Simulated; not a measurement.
**OCH3 on Cu(100), bridge start, 2x2 cell: work function, bands and core levels**

What would XPS and UPS show for OCH3 on Cu(100), bridge start, 2x2 cell?

Main program and level: unnamed code; DFT, PBE, plane-wave PAW, scalar-relativistic; PAW set soft_1.

### Step 1. Starting point

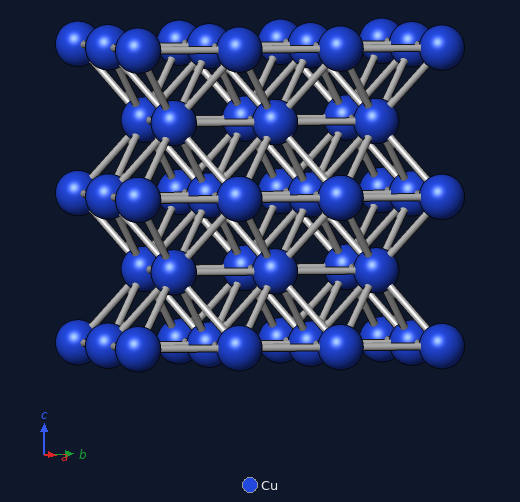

Start, viewed from the side, with the c axis up; copper blue. 2×3×1 cells are drawn. Some periodic images of atoms are drawn too.

The cell holds 5 atoms: 5 Cu. Cell: a = 2.567 Å, b = 2.567 Å, c = 22.260 Å, α = 90.0°, β = 90.0°, γ = 90.0°. It derives from Cu. Vacuum lies along c.

### Step 2. The clean face

The clean face is the reference for what the added atoms change.

Contents of input.yaml:

```yaml
crystal:
  lattice:
    - [2.5667976157, 0.0, 0.0]
    - [0.0, 2.5667976157, 0.0]
    - [0.0, 0.0, 22.26]
  atoms:
    - { symbol: Cu, position: [0.0, 0.0, 0.663072776] }
    - { symbol: Cu, position: [0.5, 0.5, 0.581536388] }
    - { symbol: Cu, position: [0.0, 0.0, 0.5] }
    - { symbol: Cu, position: [0.5, 0.5, 0.418463612] }
    - { symbol: Cu, position: [0.0, 0.0, 0.336927224] }
kpoints:
  mp_grid: { grid: [16, 16, 1] }
scf:
  occupations: { method: fermi_dirac, width: 0.05 }
  n_extra_bands: 12
hamiltonian:
  xc: pbe
  pseudopotentials: { kind: paw, paw: { folder: soft_1 } }
output:
  forces: true
  write_potential: true
  volumetric_format: []
  dos:
    projected: true
    de: 0.05
    e_range: [-30, 12]
    method: { smearing: { sigma: 0.1, scheme: gaussian } }
efield:
  axis: 3
  dipole_correction: true
relax:
  f_tol: 0.03
  max_steps: 50
  constraints: [{ sites: [2, 3, 4] }]
```

The run is started by

```
> dft run input.yaml --threads 8 --pin off --max-ram 40960MiB --backend cuda --events-out ev --progress --plain --runs-dir out
```

Numbers of over 12 decimals in the logs are rounded to 6 here.

Log:

```text
The last accepted step is kept in <dir> (removed where the run ends without a failure and the disk answers)
scf.n_extra_bands = 12 over 48 filled bands (N_el = 95.0): the run solves 60 bands
Engine: dft, aarch64-unknown-linux-gnu
Pseudopotentials: kind: paw
Pseudopotential: Cu, paw, valence charge 19, recommended cutoff 420 eV (normal), soft_1/Cu.paw
Functional definition: PBE
  parameter kappa = 0.804
  parameter beta = 0.066725
  exchange = pbe_x(kappa = kappa, mu = beta*pi^2/3)
  correlation = pbe_c(beta = beta)
[...]
Crystal: 5 atoms, lattice volume = 146.659 Å³
Basis set: ecut = 420 eV, 2903 PW (Γ), exchange–correlation on 36×36×300 points (8 copies of the dense FFT grid, shifted against one another)
Bands: 60, of which v1, the nominal top of the filled ones, is band 48 counted from 1 (47 counted from 0)
Symmetry: 8 space group operations
k-points: 45 of 256
Non-local potential: Cu, projectors of the file, l = 0: 3, l = 1: 2, l = 2: 3, l = 3: 1
PAW form: soft (Blöchl's): semilocal exchange-correlation on the pseudo side does not see the compensation charge
PAW one-centre angular grid: Cu, 590 points (default); XC on 64 Gauss nodes
Initial density: superposition of atomic densities (neutral atoms: chi_scale 0, normalization atom)
Initial wavefunctions: pseudopotential atomic-orbital guess
[...]
Functional: x = pbe(κ = 0.804, μ = 0.219515), c = pbe(β = 0.066725)
SCF iter   1: F=—  HF=-33128.681896 eV  |F-HF|=—  |Δ(HF+E_count)|=         —  Δρ=1.59e-1  dr2=2.25e1  ethr=3.10e-3  p=0.000 e·Å  D=2.62e-13 V/Å  ΔV_dip=-0.00 eV  dr2_dipole=1.43e-7  V_vac-E_F(+/−)=4.34/4.34 eV  ⟨swp⟩=9.0  Hψ=12270  notcnv=0  defer=39
efield: sawtooth ramp at fractional position 0.9500 (placed from the atoms, in the widest stretch of the axis that holds none; the zero of the levels goes with the place), width 0.1000; the density the first Hamiltonian is built on has a dipole p = 0.000 e·Å; the dipole correction subtracts the counter field D = 2.62e-13 V/Å, which shifts the + side's vacuum level by -0.00 eV against the − side's; the planar-averaged density in the ramp window peaks in size at 6.3e-5 e/Å³
preconditioner: auto → LDOS  [metal: Δε(μ)=0.012 eV  Ē_g=8.593 eV  σ=0.050 eV  W_gap=0.06  n_scr=36 (ndim 8)  ℏωp=22.7 eV  f_vac=0.547  D(μ)=2.41/eV (n_scr^D=12)  β→1.0]
SCF iter   2: F=—  HF=-33153.137006 eV  |F-HF|=—  |Δ(HF+E_count)|=    2.45e1  Δρ=3.25e-1  dr2=8.67e1  ethr=3.10e-3  p=-0.000 e·Å  D=-3.02e-5 V/Å  ΔV_dip=0.00 eV  dr2_dipole=2.99e-7  V_vac-E_F(+/−)=2.96/2.96 eV  ⟨swp⟩=4.2  Hψ=9009  notcnv=0  defer=67  recentre
[...]
SCF iter   9: F=-33124.691362 eV  HF=-33124.691361 eV  |F-HF|=1.03e-6  |Δ(HF+E_count)|=   1.57e-5  Δρ=4.21e-5  dr2=2.55e-6  ethr=2.37e-8  p=-0.000 e·Å  D=-4.43e-6 V/Å  ΔV_dip=0.00 eV  dr2_dipole=5.09e-9  V_vac-E_F(+/−)=4.48/4.48 eV  ⟨swp⟩=17.9  Hψ=26626  notcnv=0
SCF 1 converged in 9 iterations: F = -33124.691362 eV  dr2 = 2.55e-6
  greatest PAW one-centre occupation: 1.000 electrons in one spin orbital (limit 2), on the Cu atom at site 4 (counted from 0), in its partial waves of l = 0
relax step   1: F+E_penalty+E_count = -33124.69136210 eV  Δ(F+E_penalty+E_count) = +0.000e0 eV  max|allowed force component| = 2.282e-1 eV/Å  Δτ_max = 0.0000 Å  (9 SCF iters, dr2 threshold 2.25e-5 eV, accepted)
[...]
iter 1 solved again at ethr=2.49e-6 eV; its pass at ethr=3.10e-3 eV (dr2=2.36e-3 eV) is discarded
SCF iter   1: F=—  HF=-33124.696346 eV  |F-HF|=—  |Δ(HF+E_count)|=         —  Δρ=1.66e-3  dr2=2.15e-3  ethr=2.49e-6  p=-0.000 e·Å  D=-4.42e-6 V/Å  ΔV_dip=0.00 eV  dr2_dipole=8.45e-5  V_vac-E_F(+/−)=4.48/4.48 eV  ⟨swp⟩=2.3  Hψ=8504  notcnv=0  defer=224
efield: sawtooth ramp at fractional position 0.9500 (handed on by an earlier solve), width 0.1000; the density the first Hamiltonian is built on has a dipole p = -0.000 e·Å; the dipole correction subtracts the counter field D = -4.42e-6 V/Å, which shifts the + side's vacuum level by +0.00 eV against the − side's; the planar-averaged density in the ramp window peaks in size at 7.1e-5 e/Å³
preconditioner: auto → LDOS  [metal: Δε(μ)=0.027 eV  Ē_g=9.345 eV  σ=0.050 eV  W_gap=0.13  n_scr=36 (ndim 8)  ℏωp=22.7 eV  f_vac=0.548  D(μ)=1.90/eV (n_scr^D=10)  β→1.0]
[...]
SCF 2 converged in 6 iterations: F = -33124.695852 eV  dr2 = 3.28e-7
relax step   2: F+E_penalty+E_count = -33124.69585192 eV  Δ(F+E_penalty+E_count) = -4.490e-3 eV  max|allowed force component| = 1.511e-1 eV/Å  Δτ_max = 0.0237 Å  (6 SCF iters, dr2 threshold 3.25e-6 eV, accepted)
[...]
SCF 3 converged in 6 iterations: F = -33124.698780 eV  dr2 = 6.08e-7
relax step   3: F+E_penalty+E_count = -33124.69878034 eV  Δ(F+E_penalty+E_count) = -2.928e-3 eV  max|allowed force component| = 1.080e-2 eV/Å  Δτ_max = 0.0372 Å  (6 SCF iters, dr2 threshold 1.43e-6 eV, accepted)
[...]
SCF 4 converged in 4 iterations: F = -33124.698781 eV  dr2 = 7.54e-8
relax step   4: F+E_penalty+E_count = -33124.69878061 eV  Δ(F+E_penalty+E_count) = -2.702e-7 eV  max|allowed force component| = 1.060e-2 eV/Å  Δτ_max = 0.0000 Å  (4 SCF iters, accepted)
[...]
SCF converged after 4 iterations
Free energy (F): -33124.698781 eV
Harris-Foulkes:  -33124.698781 eV  (|F-HF|=2.21e-8)
Internal energy: -33124.684043 eV  (E = F + TS)
E sigma→0 (E₀):  -33124.691412 eV
Entropy (-TS):   -0.014738 eV (-2.948 meV/atom)
Fermi energy:    3.971468 eV
Dipole field:    D = 0.000716 V/Å  (p = 0.000580 e·Å, saw-weighted, corrected)
Work function:   Φ+ = 4.4511 eV   Φ− = 4.4671 eV
Levels:          The Fermi level and band energies are counted from a zero that moves with the ramp; work functions are not
--- Per-component energies (eV) ---
  E_band       = -2994.693499
  E_kinetic    = 1305.838874
  E_local      = -188788.474449  (includes V_loc(G=0)·N_el)
  E_nonlocal   = 4460.022263
  E_hartree    = 92095.544853
  E_xc         = -341.398867
  E_vxc        = -440.527965  (∫ρ·V_xc dr)
  E_paw        = -9083.368646  (= ΣΔE_a)
  E_vpaw       = -3722.617767  (= ΣTr[D̂ρ^β])
  E_aug_tail   = 0.004833  (compensation charges beyond the density's cutoff)
  E_efield     = 0.000000  (sawtooth field / dipole correction)
  E_vefield    = 0.000769  (∫n·V_field dr)
  E_ewald      = 67227.147096
  E_smearing   = -0.014738  (= −TS)
  E_closure    = -0.000000  (closes the sum)
  Σ components = -33124.698781   (vs F -33124.698781, Δ=0.00e0)
--- Forces (eV/Å), atoms counted from 1 ---
  atom   1  Cu    -0.00000000     0.00000000     0.00898447
  atom   2  Cu     0.00000000     0.00000000    -0.01059798
  atom   3  Cu     0.00000000     0.00000000    -0.00026171
  atom   4  Cu     0.00000000     0.00000000    -0.22874281
  atom   5  Cu    -0.00000000     0.00000000     0.23070277
  max |Σ_I F_I| component: 8.47e-5 eV/Å
--- Band table (eV; the first three rows and the last of 45) ---
  k-point 0: bands = [... 44 lower, 2.3570, 2.4968, 2.5240, 2.5240, 2.5248, 3.8881, 5.1793, 8.1372, ... 8 higher]
  k-point 1: bands = [... 44 lower, 2.3988, 2.4563, 2.4809, 2.4958, 2.5470, 4.0600, 5.3773, 8.2247, ... 8 higher]
  k-point 2: bands = [... 44 lower, 2.3959, 2.4310, 2.4560, 2.5486, 2.7563, 4.4850, 5.8926, 8.4866, ... 8 higher]
  k-point 44: bands = [... 44 lower, 2.8981, 6.1131, 6.1131, 7.7709, 7.7709, 9.9859, 9.9859, 11.1352, ... 8 higher]
--- Relaxed structure (4 steps of the walk, 4 accepted, 0 SCFs on fresh bases) ---
  F+E_penalty+E_count = -33124.69878061 eV   max|allowed force component| = 1.060e-2 eV/Å
  atoms:
    - { symbol: Cu, position: [0, 0.0, 0.660337] }
    - { symbol: Cu, position: [0.500000, 0.500000, 0.581735] }
    - { symbol: Cu, position: [0.0, 0.0, 0.500000] }
    - { symbol: Cu, position: [0.500000, 0.500000, 0.418464] }
    - { symbol: Cu, position: [0.0, 0.0, 0.336927224] }
```

The job ended after 3.8 s (1 × NVIDIA GB200 with 8 threads of Arm Neoverse V2, shared host; peak memory 1.2 GiB; 5.5 s of CPU time).

The steps of the relaxation:

```
step  energy less that of the first step (eV)  largest force component (eV/Å)
   1                                   0.0000                          0.2282
   2                                  -0.0045                          0.1511
   3                                  -0.0074                          0.0108
   4                                  -0.0074                          0.0106
```

Forces are held to the 8 operations that the run works with; a distortion that breaks them can't arise in this run.

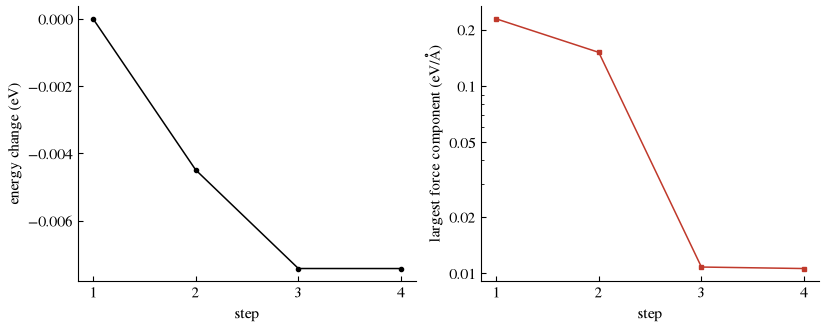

Energy and largest force along the relaxation.

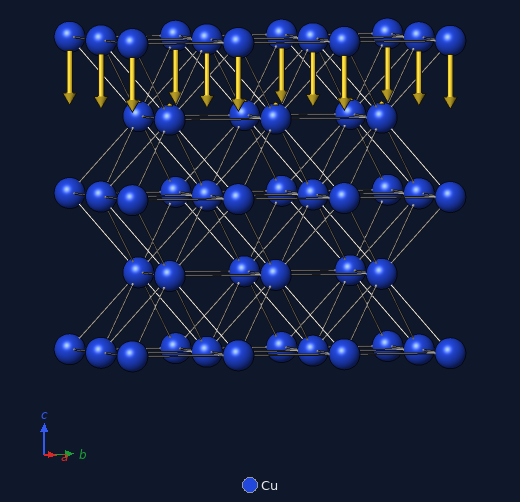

Displacements in the relaxation, exaggerated; the longest in the cell stands for 0.06 Å. 2×3×1 cells are drawn. Some periodic images of atoms are drawn too.

The atoms that moved most (Å):

```
atom     dx     dy      dz  length
 Cu1  0.000  0.000  -0.061   0.061
```

This step gave:

```yaml
free_energy: -33124.6988 eV
energy_at_zero_smearing: -33124.6914 eV
smearing_term_ts: 0.01474 eV
fermi_energy: 3.971 eV
symmetry_operations: 8
zero_of_energy: Fermi level
share_of_occupied_states_in_no_projected_shell: 0.0135 of the occupied states in the window
dos_at_the_fermi_level: 1.81 states/eV/cell
work_function_upper_face: 4.451 eV
work_function_lower_face: 4.468 eV
```

The planar mean, electrostatic potential oscillates, so the rows of the table below give means over windows of 1.78 Å about each position, cut where the curve ends. Its maxima inside the range that stand out by 2 % of the span (Å: eV): 8.5: -1.90, 10.2: -1.83, 12.0: -1.80, 13.8: -2.59. Its minima: 7.6: -16.2, 9.3: -16.7, 11.1: -16.6, 12.9: -16.7, 14.7: -16.5.

From the Fermi level. The planar mean, electrostatic potential by z; means over each step:

| z (Å) | planar mean, electrostatic potential (eV) |
| --- | --- |
| 0.89 | 4.46 |
| 2.67 | 4.47 |
| 4.45 | 4.44 |
| 6.23 | 1.02 |
| 8.01 | -9.33 |
| 9.79 | -9.54 |
| 11.57 | -9.50 |
| 13.35 | -9.97 |
| 15.13 | -7.53 |
| 16.91 | 4.19 |
| 18.69 | 4.45 |
| 20.47 | 4.45 |

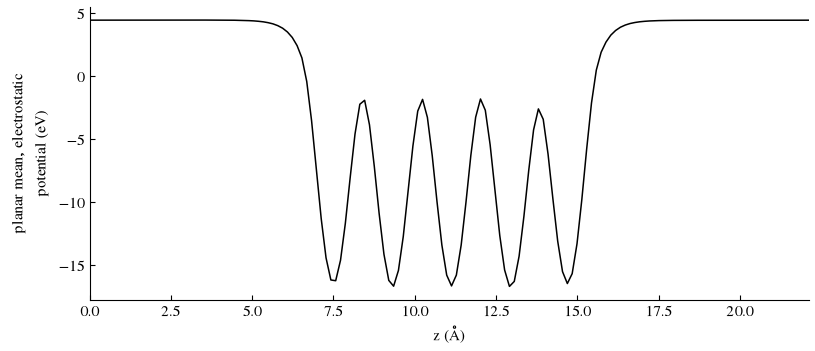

Planar mean, electrostatic potential against z.

The spectra weight each projected shell by its atomic cross section (Dirac–Hartree–Slater) and angular factor, for unpolarised light with the analyser at 60° from the beam. Broadening, on top of any smearing of the DOS itself: a Gaussian of 0.15 eV and a Lorentzian of 0.05 eV plus 0.08 times the binding energy (full widths), Fermi edge at 77 K. Each atom is damped by exp[−depth/(λ cos θ)], θ = 30° from the normal, λ from the universal curve. Curves are cut 10 eV under the photon energy, above any shell that the free atom's threshold puts out of reach, or at the lower edge of the window: 10.7 eV at 21.2 eV, 10.7 eV at 150 eV, 10.7 eV at 250 eV, 10.7 eV at 1486.7 eV and 10.7 eV at 9251.7 eV. Dipole terms alone, which is rough above 3 keV; no background, satellites or final-state effects.

How the area divides among the shells (%):

```
shell  21.2 eV  150 eV  250 eV  1486.7 eV  9251.7 eV
Cu 4s      0.4     0.3     0.4        3.8       52.0
Cu 3d     99.5    99.7    99.6       96.1       47.6
```

Cross sections used, in Mb an electron:

| shell | 21.2 eV | 150 eV | 250 eV | 1486.7 eV | 9251.7 eV |
| --- | --- | --- | --- | --- | --- |
| Cu 4s | 0.027 | 0.011 | 0.0056 | 2.8e-4 | 5.4e-6 |
| Cu 3d | 0.80 | 0.44 | 0.17 | 8.0e-4 | 5.7e-7 |

At the Fermi level the DOS is 1.81 states/eV a cell.

[end of part 1 of 3]

[Logs are printed without paths, hosts, clocks, repeated set-up lines and the standing remarks that a program may print on its own settings, such as how far it seeks lower states.]

[Hosts, paths, dates, database ids (printed as entryN), source tags and the programs' standing remarks are cut or masked in the printed files.]

[Maps of the electrostatic potential energy from the program leave out the sawtooth potential of an applied field or a dipole correction, so their vacuum need not be flat; work functions include it.]
